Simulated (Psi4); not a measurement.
## Run report: CH3ClGa, single-point calculation

CH3ClGa, multiplicity 2, computed with MP2/def2-SVP, UHF (Psi4 1.11).

The geometry comes from this level: PBE0-D4/def2-TZVP.

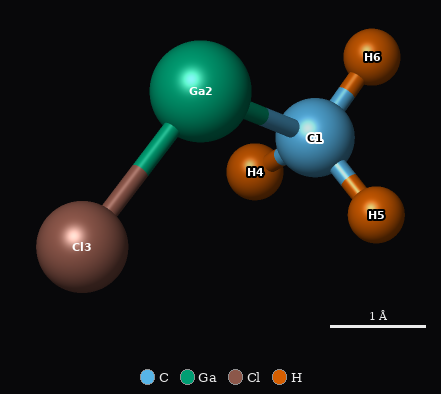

Figure 1. The structure as given in the input (ball-and-stick view, seen at a tilt; atoms are numbered from 1 in the order of the input). Sticks mark near contacts.

## Input (run.py)
```python
import psi4

psi4.set_memory(1600000000)
psi4.set_num_threads(1)
psi4.set_output_file('run.log', False)

geom = psi4.geometry("""
0 2
C     -0.431500     0.474800    -0.328300
Ga     0.371800    -0.376700     1.294500
Cl     1.780700    -1.989900     0.868900
H     -0.944300    -0.310800    -0.887300
H      0.391000     0.868200    -0.929500
H     -1.125500     1.270500    -0.064400
symmetry c1
""")

psi4.set_options({
    'basis': 'def2-SVP',
    'reference': 'uhf',
    'scf_type': 'df',
    'num_frozen_docc': 15,
    'diis_max_vecs': 4,
})

e_tot = psi4.energy("mp2", molecule=geom)
print(f'mp2 energy: {e_tot:.10f} Eh')
```

Hardware: 1 thread of AMD EPYC (Zen 3), 64 GiB of memory available, shared host.

Command:
```bash
python run.py
```

## What the program printed
```
h
    h
    h

    -----------------------------------------------------------------------

    Memory:     1.5 GiB
    Threads:    1
                ecpint, einsums, f̶o̶r̶t̶e̶, gauxc, gcp, g̶d̶m̶a̶, geometric, g̶p̶u̶_̶d̶f̶c̶c̶,
                i̶n̶t̶e̶g̶r̶a̶t̶o̶r̶x̶x̶, i̶p̶i̶, libefp, m̶d̶i̶, m̶p̶2̶d̶, m̶r̶c̶c̶, ooo,
                o̶p̶e̶n̶f̶e̶r̶m̶i̶o̶n̶p̶s̶i̶4̶, pcmsolver, p̶s̶i̶4̶f̶o̶c̶k̶c̶i̶, p̶s̶i̶x̶a̶s̶,
                p̶y̶e̶i̶n̶s̶u̶m̶s̶, r̶e̶s̶p̶, s̶i̶m̶i̶n̶t̶, s̶n̶s̶m̶p̶2̶,
                v̶2̶r̶d̶m̶_̶c̶a̶s̶s̶c̶f̶

   => Loading Basis Set <=

    Name: DEF2-SVP
    Role: ORBITAL
    Keyword: BASIS

         ---------------------------------------------------------
                                   SCF
                              UHF Reference
                        1 Threads,   1525 MiB Core
         ---------------------------------------------------------

  ==> Geometry <==

    Molecular point group: c1
    Full point group: C1

    Geometry (in Angstrom), charge = 0, multiplicity = 2:

       Center              X                  Y                   Z               Mass
    ------------   -----------------  -----------------  -----------------  -----------------
         C           -1.112857698570     1.214881847784    -1.285036280385    12.000000000000
         GA          -0.309557698570     0.363381847784     0.337763719615    68.925573500000
         CL           1.099342301430    -1.249818152216    -0.087836280385    34.968852682000
         H           -1.625657698570     0.429281847784    -1.844036280385     1.007825032230
         H           -0.290357698570     1.608281847784    -1.886236280385     1.007825032230
         H           -1.806857698570     2.010581847784    -1.021136280385     1.007825032230

  Running in c1 symmetry.

  Rotational constants: A =      0.47865  B =      0.10506  C =      0.08758 [cm^-1]
  Rotational constants: A =  14349.67548  B =   3149.51473  C =   2625.59571 [MHz]
  Nuclear repulsion =  227.948962304869212

  Charge       = 0
  Multiplicity = 2
  Electrons    = 57
  Nalpha       = 29
  Nbeta        = 28

  ==> Algorithm <==

  SCF Algorithm Type is DF.
  DIIS enabled.
  MOM disabled.
  Fractional occupation disabled.
  Guess Type is SAD.
  Energy threshold   = 1.00e-08
  Density threshold  = 1.00e-08
  Integral threshold = 1.00e-12

  ==> Primary Basis <==

  Basis Set: DEF2-SVP
    Blend: DEF2-SVP
    Number of shells: 35
    Number of basis functions: 79
    Number of Cartesian functions: 84
    Spherical Harmonics?: true
    Max angular momentum: 2

   => Loading Basis Set <=

    Name: (DEF2-SVP AUX)
    Role: JKFIT
    Keyword: DF_BASIS_SCF

  ==> Integral Setup <==

  DFHelper Memory: AOs need 0.027 GiB; user supplied 1.118 GiB.
  SCF_SUBTYPE=INCORE selected. In-core MEM_DF algorithm will be used.
  Using in-core AOs.

  ==> MemDFJK: Density-Fitted J/K Matrices <==

    J tasked:                   Yes
    K tasked:                   Yes
    wK tasked:                   No
    Memory [MiB]:              1144
    Algorithm:                 Core
    Schwarz Cutoff:           1E-12
    Mask sparsity (%):       2.1471
    Fitting Condition:        1E-10

   => Auxiliary Basis Set <=

  Basis Set: (DEF2-SVP AUX)
    Blend: DEF2-UNIVERSAL-JKFIT
    Number of shells: 141
    Number of basis functions: 523
    Number of Cartesian functions: 675
    Spherical Harmonics?: true
    Max angular momentum: 5

  Minimum eigenvalue in the overlap matrix is 1.4235145435E-02.
  Reciprocal condition number of the overlap matrix is 2.7067679221E-03.
    Using symmetric orthogonalization.

  ==> Pre-Iterations <==

  SCF Guess: Superposition of Atomic Densities via on-the-fly atomic UHF (no occupation information).

   -------------------------
    Irrep   Nso     Nmo
   -------------------------
     A         79      79
   -------------------------
    Total      79      79
   -------------------------

  ==> Iterations <==

                           Total Energy        Delta E     RMS |[F,P]|

   @DF-UHF iter SAD: -2417.22529149466573   -2.41723e+03   0.00000e+00
   @DF-UHF iter   1: -2420.56044148679257   -3.33515e+00   2.82474e-02 DIIS/ADIIS
   @DF-UHF iter   2: -2420.94609563421682   -3.85654e-01   2.96963e-02 DIIS/ADIIS
   @DF-UHF iter   3: -2421.97223343931410   -1.02614e+00   1.56960e-03 DIIS/ADIIS
   @DF-UHF iter   4: -2421.97954059399581   -7.30715e-03   4.04805e-04 DIIS/ADIIS
   @DF-UHF iter   5: -2421.98048248143141   -9.41887e-04   1.37830e-04 DIIS/ADIIS
   @DF-UHF iter   6: -2421.98071906721816   -2.36586e-04   5.67554e-05 DIIS
   @DF-UHF iter   7: -2421.98077115154001   -5.20843e-05   2.20269e-05 DIIS
   @DF-UHF iter   8: -2421.98077685469843   -5.70316e-06   1.03466e-05 DIIS
   @DF-UHF iter   9: -2421.98077812560996   -1.27091e-06   3.92751e-06 DIIS
   @DF-UHF iter  10: -2421.98077832535500   -1.99745e-07   1.69008e-06 DIIS
   @DF-UHF iter  11: -2421.98077834619744   -2.08424e-08   9.38526e-07 DIIS
   @DF-UHF iter  12: -2421.98077835669483   -1.04974e-08   4.74124e-07 DIIS
   @DF-UHF iter  13: -2421.98077835980621   -3.11138e-09   2.37694e-07 DIIS
   @DF-UHF iter  14: -2421.98077836061020   -8.03993e-10   1.42047e-07 DIIS
   @DF-UHF iter  15: -2421.98077836094535   -3.35149e-10   7.14601e-08 DIIS
   @DF-UHF iter  16: -2421.98077836103266   -8.73115e-11   3.38517e-08 DIIS
   @DF-UHF iter  17: -2421.98077836105722   -2.45564e-11   2.00827e-08 DIIS
   @DF-UHF iter  18: -2421.98077836105131    5.91172e-12   9.23082e-09 DIIS
  Energy and wave function converged.

  ==> Post-Iterations <==

   @Spin Contamination Metric:   1.103209567E-02
   @S^2 Expected:                7.500000000E-01
   @S^2 Observed:                7.610320957E-01
   @S   Expected:                5.000000000E-01
   @S   Observed:                5.000000000E-01

    Orbital Energies [Eh]
    ---------------------

    Alpha Occupied:

       1A   -378.807978     2A   -104.755840     3A    -48.177211
       4A    -42.517416     5A    -42.516390     6A    -42.514925
       7A    -11.235280     8A    -10.518665     9A     -7.994197
      10A     -7.990753    11A     -7.990647    12A     -6.420096
      13A     -4.515232    14A     -4.513031    15A     -4.508655
      16A     -1.228539    17A     -1.223936    18A     -1.222332
      19A     -1.220792    20A     -1.218484    21A     -1.044277
      22A     -0.936770    23A     -0.574845    24A     -0.568347
      25A     -0.564984    26A     -0.463698    27A     -0.440294
      28A     -0.437036    29A     -0.312684

    Alpha Virtual:

      30A      0.042105    31A      0.137480    32A      0.151305
      33A      0.216216    34A      0.249866    35A      0.250098
      36A      0.274808    37A      0.414532    38A      0.421560
      39A      0.444302    40A      0.492287    41A      0.494707
      42A      0.510510    43A      0.600473    44A      0.623238
      45A      0.714975    46A      0.736816    47A      0.869040
      48A      0.870612    49A      0.903946    50A      0.916561
      51A      0.919731    52A      1.074651    53A      1.077318
      54A      1.081027    55A      1.109814    56A      1.128167
      57A      1.194206    58A      1.262808    59A      1.274360
      60A      1.507908    61A      1.518086    62A      1.568030
      63A      1.786354    64A      1.993482    65A      2.001158
      66A      2.009184    67A      2.232365    68A      2.262723
      69A      2.392992    70A      2.404638    71A      2.426090
      72A      2.432512    73A      2.515874    74A      2.625615
      75A      2.748499    76A      2.754400    77A      3.065323
      78A      3.260428    79A      3.261928

    Beta Occupied:

       1A   -378.805993     2A   -104.754774     3A    -48.175897
       4A    -42.517478     5A    -42.515244     6A    -42.513824
       7A    -11.227474     8A    -10.517484     9A     -7.991225
      10A     -7.990273    11A     -7.988882    12A     -6.415201
      13A     -4.513476    14A     -4.509771    15A     -4.505246
      16A     -1.227048    17A     -1.222666    18A     -1.219532
      19A     -1.219273    20A     -1.215443    21A     -1.035538
      22A     -0.917775    23A     -0.568095    24A     -0.563721
      25A     -0.530331    26A     -0.439493    27A     -0.438280
      28A     -0.411252

    Beta Virtual:

      29A      0.025565    30A      0.070903    31A      0.158303
      32A      0.167002    33A      0.249938    34A      0.253750
      35A      0.253975    36A      0.288712    37A      0.423401
      38A      0.446336    39A      0.474213    40A      0.508074
      41A      0.533187    42A      0.545143    43A      0.615965
      44A      0.642657    45A      0.718096    46A      0.744350
      47A      0.873889    48A      0.884567    49A      0.919828
      50A      0.923621    51A      0.929799    52A      1.077023
      53A      1.081255    54A      1.081708    55A      1.116254
      56A      1.141318    57A      1.203154    58A      1.264338
      59A      1.282259    60A      1.515977    61A      1.523975
      62A      1.576743    63A      1.785776    64A      2.002215
      65A      2.005894    66A      2.010326    67A      2.243134
      68A      2.271969    69A      2.401325    70A      2.412683
      71A      2.435066    72A      2.443737    73A      2.524878
      74A      2.637500    75A      2.755304    76A      2.761889
      77A      3.070415    78A      3.265045    79A      3.266583

    Final Occupation by Irrep:
              A
    DOCC [    28 ]
    SOCC [     1 ]
    NA   [    29 ]
    NB   [    28 ]

  @DF-UHF Final Energy: -2421.98077836105131

   => Energetics <=

    Nuclear Repulsion Energy =            227.9489623048692124
    One-Electron Energy =               -3827.4754512084555245
    Two-Electron Energy =                1177.5457105425350619
    Total Energy =                      -2421.9807783610513070

  UHF NO Occupations:
  HONO-2 :   27  A 1.9995071
  HONO-1 :   28  A 1.9955080
  HONO-0 :   29  A 1.0000000
  LUNO+0 :   30  A 0.0044920
  LUNO+1 :   31  A 0.0004929
  LUNO+2 :   32  A 0.0002051
  LUNO+3 :   33  A 0.0000889

Computation Completed

Properties will be evaluated at   0.000000,   0.000000,   0.000000 [a0]

Properties computed using the SCF density matrix

 Multipole Moments:

 ------------------------------------------------------------------------------------
     Multipole            Electronic (a.u.)      Nuclear  (a.u.)        Total (a.u.)
 ------------------------------------------------------------------------------------

 L = 1.  Multiply by 2.5417464519 to convert [e a0] to [Debye]
 Dipole X            :          1.7794874           -2.4707958           -0.6913084
 Dipole Y            :         -1.7758507            2.5612693            0.7854185
 Dipole Z            :          6.6246510           -6.5841233            0.0405278
 Magnitude           :                                                    1.0471065

 ------------------------------------------------------------------------------------

	total time  =          2 seconds =       0.03 minutes

  //>>>>>>>>>>>>>>>>>>>>>>>>>>>>>>>>>>>//
  //               DFMP2               //
  //<<<<<<<<<<<<<<<<<<<<<<<<<<<<<<<<<<<//

   => Loading Basis Set <=

    Name: (DEF2-SVP AUX)
    Role: RIFIT
    Keyword: DF_BASIS_MP2

	 --------------------------------------------------------
	                          DF-MP2
	      2nd-Order Density-Fitted Moller-Plesset Theory
	              UMP2 Wavefunction,   1 Threads

	 --------------------------------------------------------

	 --------------------------------------------------------
	                 NBF =    79, NAUX =   279
	 --------------------------------------------------------
	   CLASS    FOCC     OCC    AOCC    AVIR     VIR    FVIR
	   ALPHA      15      29      14      50      50       0
	    BETA      15      28      13      51      51       0
	 --------------------------------------------------------

	-----------------------------------------------------------
	 ==================> DF-MP2 Energies <====================
	-----------------------------------------------------------
	 Reference Energy          =   -2421.9807783610513070 [Eh]
	 Singles Energy            =      -0.0000000000000000 [Eh]
	 Same-Spin Energy          =      -0.1319583762064800 [Eh]
	 Opposite-Spin Energy      =      -0.3367825458719239 [Eh]
	 Correlation Energy        =      -0.4687409220784039 [Eh]
	 Total Energy              =   -2422.4495192831295753 [Eh]
	-----------------------------------------------------------
	 ================> DF-SCS-MP2 Energies <==================
	-----------------------------------------------------------
	 SCS Same-Spin Scale       =       0.3333333333333333 [-]
	 SCS Opposite-Spin Scale   =       1.2000000000000000 [-]
	 SCS Same-Spin Energy      =      -0.0439861254021600 [Eh]
	 SCS Opposite-Spin Energy  =      -0.4041390550463087 [Eh]
	 SCS Correlation Energy    =      -0.4481251804484687 [Eh]
	 SCS Total Energy          =   -2422.4289035414999489 [Eh]
	-----------------------------------------------------------

	total time  =          0 seconds =       0.00 minutes
```

## Standard output
```
mp2 energy: -2422.4495192831 Eh
```

## Key numbers

- outcome: converged
- total energy: −2422.449519 hartree
- SCF energy: −2421.980778 hartree
- MP2 energy: −2422.449519 hartree
- correlation energy: −0.468741 hartree
- basis functions: 79
- ⟨S²⟩: 0.761
- wall time: 4.5 s
- peak memory: 0.22 GiB
